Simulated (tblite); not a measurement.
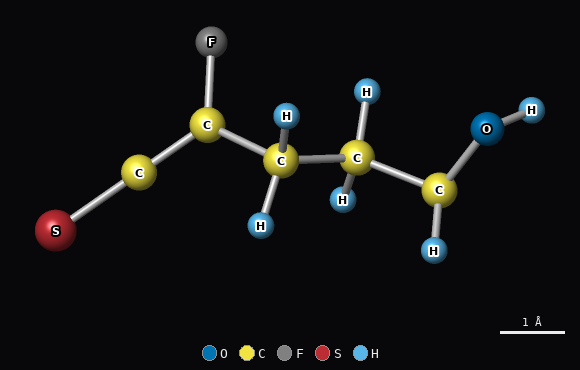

This is the input geometry for a relaxation of C$_{5}$H$_{6}$FOS (multiplicity 2). A ball-and-stick model, seen at a tilt.

Method: GFN2-xTB geometry optimisation, gas phase (tblite 0.8.0).

```xyz
14

O    -2.8496    0.2288   -0.2668
C    -1.9120   -0.6454    0.2467
C    -0.5637   -0.0213    0.5270
C     0.3982   -0.0534   -0.6283
C     1.6522    0.6188   -0.1298
F     1.5964    1.9304    0.2666
C     2.7948   -0.0449   -0.1125
S     4.1967   -0.8533   -0.0424
H    -3.4058    0.5187    0.5098
H    -1.8856   -1.6111   -0.2718
H    -0.7053    1.0251    0.9162
H    -0.1144   -0.6071    1.3722
H     0.0799    0.5802   -1.4828
H     0.7175   -1.0659   -0.9264
```

> Where does the relaxation end?

Over 91 geometry steps the energy falls by 17.8 kcal/mol. The atom that moves furthest after the best rigid fit is H9 (1.09 Å). By element the largest moves are H 1.09 Å, C 0.22 Å, F 0.20 Å, S 0.20 Å, O 0.09 Å. Near-neighbour distances that change, for instance: C3–C4 1.504 → 1.562 Å, C7–S8 1.620 → 1.567 Å, C2–C3 1.512 → 1.466 Å, O1–C2 1.381 → 1.347 Å. Bond angles that change, for instance: O1–C2–C3 114.4° → 122.3°, C3–C2–H10 115.5° → 122.5°, C5–C7–S8 178.3° → 171.8°. Among other motions, groups turn about O1–C2 by about 70°.

The structure at the end:

```xyz
14

O    -2.8570    0.1350   -0.2543
C    -1.8962   -0.6892    0.2064
C    -0.5927   -0.1953    0.6591
C     0.3755   -0.0512   -0.5582
C     1.6302    0.6641   -0.1532
F     1.4063    1.9681    0.2110
C     2.8184    0.1310   -0.1104
S     4.1508   -0.6928   -0.1437
H    -2.6408    1.0546   -0.0449
H    -2.0686   -1.7209   -0.0423
H    -0.6933    0.7879    1.1282
H    -0.1410   -0.8849    1.3725
H    -0.1190    0.5284   -1.3432
H     0.6266   -1.0353   -0.9492
```

The end point in the same view:

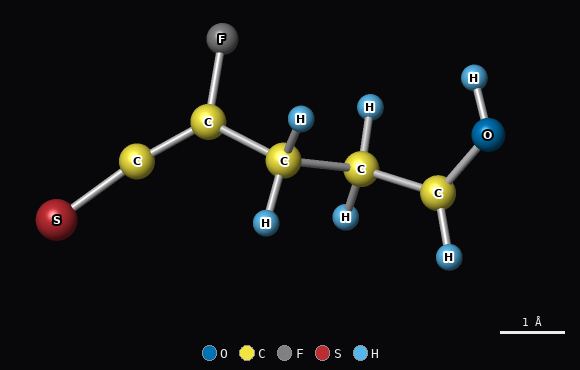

Cost: the GFN2-xTB geometry optimisation behind this (14 atoms in its input) took 0.6 s of wall time on one thread of Arm Neoverse V1, with a peak memory of 0.18 GiB. The host was shared with other jobs, which can slow a run.
